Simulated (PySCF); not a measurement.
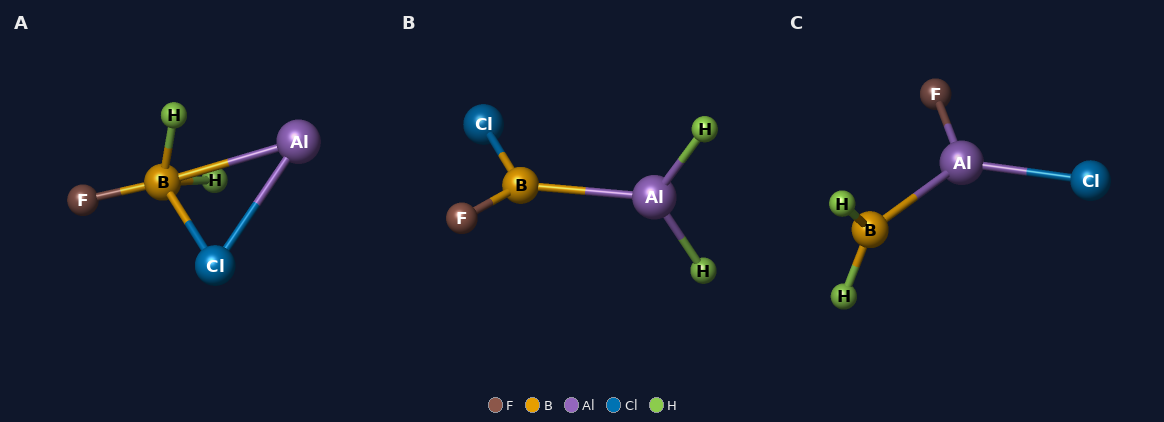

3 stationary structures of one formula. Geometries: PBE0-D4/def2-TZVP. Electronic energies: ωB97M-V/def2-TZVPP (PySCF 2.14.0), without zero-point energy. No frequency run is at hand to confirm each as a minimum.

> Rank them by energy, lowest first.

C is lowest (Cs); A lies 12.9 kcal/mol above it (Cs), B lies 27.1 kcal/mol above it (Cs).

Run times: 3 timed runs behind this (wB97M-V/def2-TZVPP; inputs of 6 atoms) took 2.1 to 2.3 min of wall time each, on 2 threads of AMD EPYC 9B45. The hosts were shared with other jobs.
